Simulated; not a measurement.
C4H4Li (SMILES [Li][C]=C=CC) (doublet)

The calculation's input:

```
crystal:
  periodic: [false, false, false]
  atoms:
    - symbol: C
      position_ang: [-0.052984, -2.635977, -1.021356]
    - symbol: C
      position_ang: [0.037851, -1.380984, -0.992216]
    - symbol: C
      position_ang: [0.127696, -0.014414, -0.966087]
    - symbol: C
      position_ang: [-0.865673, 0.906203, -1.597902]
    - symbol: Li
      position_ang: [-0.184073, -4.509122, -1.061126]
    - symbol: H
      position_ang: [0.980565, 0.443430, -0.448157]
    - symbol: H
      position_ang: [-1.669694, 0.344393, -2.093737]
    - symbol: H
      position_ang: [-0.391140, 1.561089, -2.351158]
    - symbol: H
      position_ang: [-1.328445, 1.578335, -0.852351]
basis:
  gaussian:
    orbitals: def2-TZVPD
output: {forces: true, orbitals: {seedname: orbitals}}
magnetization:
  spin_polarized: true
  initial_magnetization: 1
hamiltonian:
  xc: {name: PBE0}
```

Run with:

```sh
dft run input.yaml --threads 2 --pin off --max-ram 4350MiB --events-out events.jsonl --progress --plain --runs-dir runs
```

Geometry: PBE0-D3(BJ)/def2-SVP.

These are results of isolated molecule in a Gaussian basis; Kohn-Sham density functional theory, functional PBE0, not measurements.

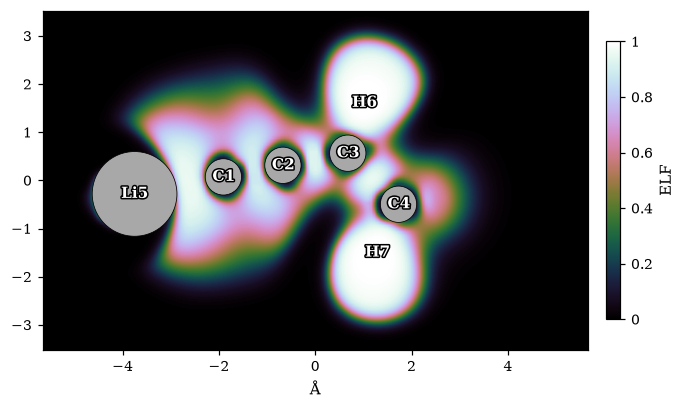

Figure 1. ELF on the plane of atoms C4, C3 and H6. Grey discs cover the atomic cores.

> Describe what can be read from this map.

The section cuts through C, Li and H sites.
C–C (1.26 Å): the ELF peaks at about 0.90 between the atoms: a short, multiple covalent bond.
C–Li (1.88 Å): the ELF peaks at about 0.95 in the valence shell of C, 0.8 Å from its nucleus, and is about 0.90 at the midpoint.
C–H (1.10 Å): the ELF climbs to about 1 towards the hydrogen, as it does in any bond to H: an ordinary covalent bond to hydrogen.
C–C (1.37 Å): the ELF peaks at about 0.90 between the atoms: a covalent bond.

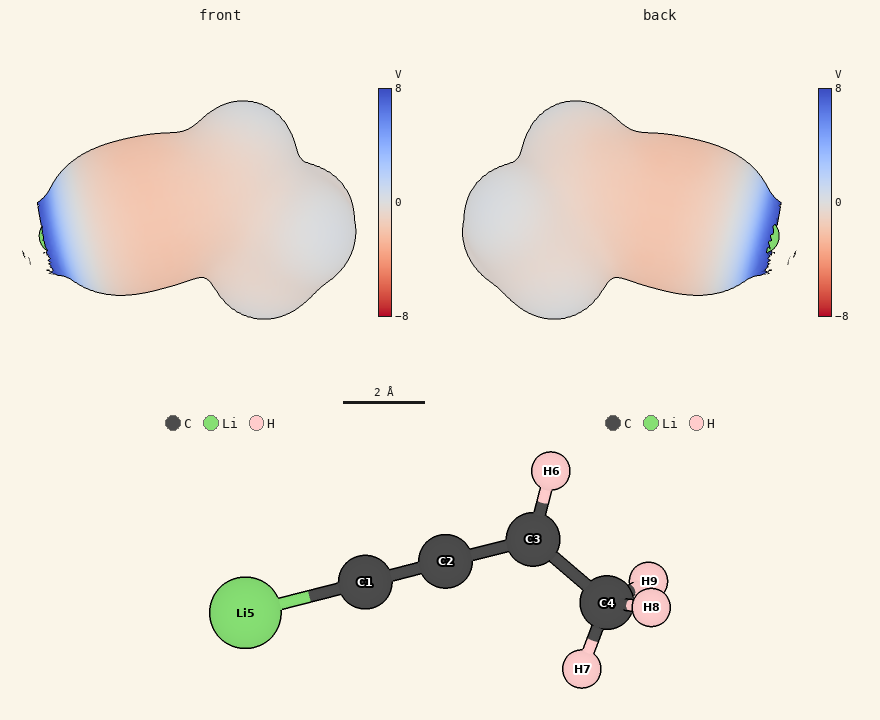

Figure 2. The molecular electrostatic potential painted on the density surface at 0.002 e/bohr³, seen from the front and from behind; the colour scale runs from red (negative) to blue (positive). The bare structure is drawn below in the same view.

> Which sites attract a positive test charge, and which a negative one?

A positive charge is drawn to the negative regions and a negative charge to the positive ones. The most negative region (about −1.9 V) lies over C1 and C2, the most positive (about +7.6 V) over Li5.

Cost: the run behind this (9 atoms in its input) took 7.2 s of wall time on 2 threads of Intel Xeon at 2.7 GHz. The host was shared, and the program was a development build.
